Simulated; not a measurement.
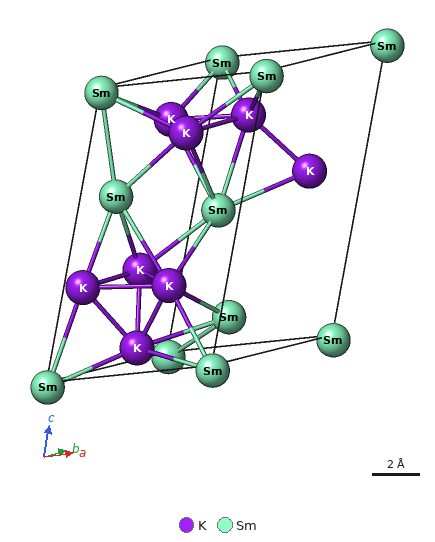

**Figure 1.** The input geometry (ball-and-stick view of the cell of the calculation, seen at an oblique angle). An atom can appear more than once, as a periodic image.

# K$_{2}$Sm: geometry relaxation

The run: geometry relaxation of K$_{2}$Sm (P1, 12 atoms in the cell). Method and program: DFT PBE, scalar-relativistic, plane waves, PAW; 4f electrons in the core of a trivalent norm-conserving potential.

The structure was made by a generator, so it may or may not be a known phase. The run did not end well.

### Log
```
Sm: read from a norm-conserving record beside PAW files; such a site has no one-centre terms, and under a hybrid no exact exchange with its core (scaled_semilocal), whatever hamiltonian.pseudopotentials.frozen_core_exchange says
Engine: dft, aarch64-unknown-linux-gnu
Pseudopotentials: kind: paw
Pseudopotential: K, paw, valence charge 9, recommended cutoff 420 eV (normal), K.paw
Pseudopotential: Sm, nc, valence charge 11, recommended cutoff 680.284656 eV (normal), [file]
Functional definition: PBE
  parameter kappa = 0.804
  parameter beta = 0.06672455060314922
  exchange = pbe_x(kappa = kappa, mu = beta*pi^2/3)
  correlation = pbe_c(beta = beta)
Crystal: 12 atoms, lattice volume = 584.141 Å³
Basis set: ecut = 690 eV, 24021 PW (Γ), exchange–correlation on 128×128×240 points (8 copies of the dense FFT grid, shifted against one another)
Bands: 70, of which v1, the nominal top of the filled ones, is band 58 counted from 1 (57 counted from 0)
Symmetry: 1 space group operations
Space group: P1 (ITA 1), of the structure as read, at distance tolerance 8.4e-5 Å
k-points: 36 of 64 (time reversal used)
Non-local potential: K, projectors of the file, l = 0: 3, l = 1: 2, l = 2: 2
Non-local potential: Sm, projectors of the file, l = 0: 2, l = 1: 2, l = 2: 2, l = 3: 1
PAW form: soft (Blöchl's): semilocal exchange-correlation on the pseudo side does not see the compensation charge
PAW one-centre angular grid: K, 110 points (default); XC on 64 Gauss nodes
Initial density: superposition of atomic densities (chi_scale 0.1, normalization cell, long waves kept (reshape's long-wave potential 0.01 eV rms))
Initial wavefunctions: pseudopotential atomic-orbital guess
Functional: x = pbe(κ = 0.804, μ = 0.2195149727645171), c = pbe(β = 0.06672455060314922)
SCF iter   1: F=—  HF=-16655.812360 eV  |F-HF|=—  |Δ(HF+E_count)|=         —  Δρ=1.05e-2  dr2=3.03e0  ethr=3.10e-3  ⟨swp⟩=8.3  Hψ=11367  notcnv=0
preconditioner: auto → Kerker (q_TF=auto, 2.084 Å⁻¹)  [metal: Δε(μ)=0.022 eV  Ē_g=1.605 eV  σ=0.200 eV  W_gap=0.06  n_scr=98 (ndim 8)  ℏωp=6.9 eV  f_vac=0.000  D(μ)=15.72/eV (n_scr^D=110)]
SCF iter   2: F=—  HF=-16655.403088 eV  |F-HF|=—  |Δ(HF+E_count)|=   4.09e-1  Δρ=6.68e-3  dr2=9.84e-1  ethr=2.61e-3  ⟨swp⟩=2.4  Hψ=3058  notcnv=0
SCF iter   3: F=—  HF=-16655.280364 eV  |F-HF|=—  |Δ(HF+E_count)|=   1.23e-1  Δρ=2.48e-3  dr2=2.39e-1  ethr=8.48e-4  ⟨swp⟩=4.3  Hψ=5515  notcnv=0
SCF iter   4: F=—  HF=-16655.273287 eV  |F-HF|=—  |Δ(HF+E_count)|=   7.08e-3  Δρ=1.48e-3  dr2=6.99e-2  ethr=2.06e-4  ⟨swp⟩=1.8  Hψ=3355  notcnv=0
SCF iter   5: F=—  HF=-16655.275517 eV  |F-HF|=—  |Δ(HF+E_count)|=   2.23e-3  Δρ=1.51e-3  dr2=1.47e-1  ethr=6.03e-5  ⟨swp⟩=3.0  Hψ=4808  notcnv=0
SCF iter   6: F=—  HF=-16655.267435 eV  |F-HF|=—  |Δ(HF+E_count)|=   8.08e-3  Δρ=6.67e-4  dr2=2.05e-2  ethr=6.03e-5  ⟨swp⟩=1.9  Hψ=2626  notcnv=0
SCF iter   7: F=—  HF=-16655.266417 eV  |F-HF|=—  |Δ(HF+E_count)|=   1.02e-3  Δρ=1.32e-4  dr2=6.25e-4  ethr=1.77e-5  ⟨swp⟩=2.6  Hψ=4413  notcnv=0
SCF iter   8: F=—  HF=-16655.266463 eV  |F-HF|=—  |Δ(HF+E_count)|=   4.61e-5  Δρ=1.03e-4  dr2=2.74e-4  ethr=5.39e-7  ⟨swp⟩=2.7  Hψ=4873  notcnv=0
SCF iter   9: F=—  HF=-16655.266409 eV  |F-HF|=—  |Δ(HF+E_count)|=   5.48e-5  Δρ=3.95e-5  dr2=4.31e-5  ethr=2.37e-7  ⟨swp⟩=2.0  Hψ=2964  notcnv=0
SCF iter  10: F=—  HF=-16655.266687 eV  |F-HF|=—  |Δ(HF+E_count)|=   2.78e-4  Δρ=1.04e-5  dr2=3.66e-6  ethr=3.72e-8  ⟨swp⟩=2.9  Hψ=5084  notcnv=0
SCF iter  11: F=—  HF=-16655.266687 eV  |F-HF|=—  |Δ(HF+E_count)|=   9.26e-8  Δρ=3.47e-6  dr2=1.98e-7  ethr=3.15e-9  ⟨swp⟩=2.3  Hψ=4011  notcnv=0
SCF iter  12: F=-16655.266687 eV  HF=-16655.266687 eV  |F-HF|=4.15e-8  |Δ(HF+E_count)|=   1.56e-8  Δρ=1.95e-6  dr2=5.38e-8  ethr=8.62e-11  ⟨swp⟩=14.0  Hψ=13870  notcnv=0
SCF 1 converged in 12 iterations: F = -16655.266687 eV  dr2 = 5.38e-8
  greatest PAW one-centre occupation: 0.989 electrons in one spin orbital (limit 2), on the K atom at site 7 (counted from 0), in its partial waves of l = 0
relax step   1: F+E_penalty+E_count = -16655.26668665 eV  Δ(F+E_penalty+E_count) = +0.000e0 eV  max|allowed force component| = 3.178e-1 eV/Å  Δτ_max = 0.0000 Å  P = +0.198 GPa  Ω = 584.141 Å³  (12 SCF iters, dr2 threshold 1.00e-7 eV, accepted)
```

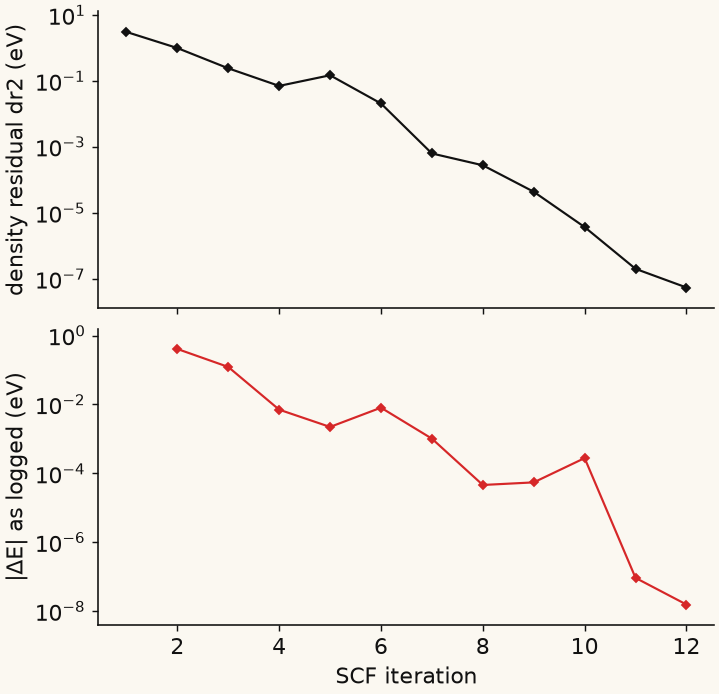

**Figure 2.** Convergence of the self-consistent field: density residual dr2 and size of the energy change against the SCF iteration. The run ended after 12 iterations.

```
Crystal: 12 atoms, lattice volume = 586.156 Å³
Basis set: ecut = 690 eV, 24093 PW (Γ), exchange–correlation on 128×128×240 points (8 copies of the dense FFT grid, shifted against one another)
Initial density: handed on by an earlier stage of this run
Initial wavefunctions: those handed on with the density
```

This output came from the following input.

### The input
```yaml
crystal:
  lattice:
    - [-5.1909469503, 0.0263315023, -5.2449313666]
    - [-5.1683879236, -5.3600921841, 0.0037724756]
    - [-10.3798852071, 5.3994290683, 5.2165911708]
  atoms:
    - { symbol: K, position: [0.0838621284, 0.047061032, 0.3121123136] }
    - { symbol: K, position: [0.5471258777, 0.5600334718, 0.8186676398] }
    - { symbol: K, position: [0.303372051, 0.3043544085, 0.0682056783] }
    - { symbol: K, position: [0.8211952822, 0.793635782, 0.5882614597] }
    - { symbol: K, position: [0.0516306113, 0.5603319513, 0.3201705197] }
    - { symbol: K, position: [0.5499031281, 0.0427631833, 0.8109360345] }
    - { symbol: K, position: [0.58117363, 0.0922643156, 0.2859890343] }
    - { symbol: K, position: [0.0608289668, 0.5793354312, 0.8294129304] }
    - { symbol: Sm, position: [0.0079468825, 0.0071907201, -0.0183601149] }
    - { symbol: Sm, position: [0.5036060836, 0.5112938401, 0.5024599007] }
    - { symbol: Sm, position: [0.6089509077, 0.6254728657, 0.1220632855] }
    - { symbol: Sm, position: [0.1304044505, 0.1262629984, 0.6100813185] }
basis:
  ecutwfc: 690
kpoints:
  mp_grid: { grid: [4, 4, 4] }
hamiltonian:
  xc: pbe
  pseudopotentials:
    kind: paw
    paw: { Sm: "pseudopotentials/pbe/nc/lanthanide_3plus/Sm.nc.paw" }
scf:
  occupations: { method: gaussian, width: 0.2 }
  lower_state_search: "off"
output:
  forces: true
  stress: true
  eigenvalues: true
relax:
  adjacent_minimum: "off"
  f_tol: 0.025
  max_steps: 60
  cell: { stress_tol: 0.25 }
```

Command:
```bash
dft run input.yaml --threads 1 --pin off --max-ram 2560MiB --backend cpu --events-out ev --progress --plain --runs-dir out
```

### Outcome

| quantity | value |
| --- | --- |
| outcome | stopped at the time limit |
| space group (tolerance 0.01 Å) | P1 (1) |
| hardware | 1 thread of Arm Neoverse V1, 24 GiB of memory available, shared host |
| wall time | 9 min |
| peak memory | 2.2 GiB |

### What went wrong

The run was cut off by its time limit, so the output is incomplete.
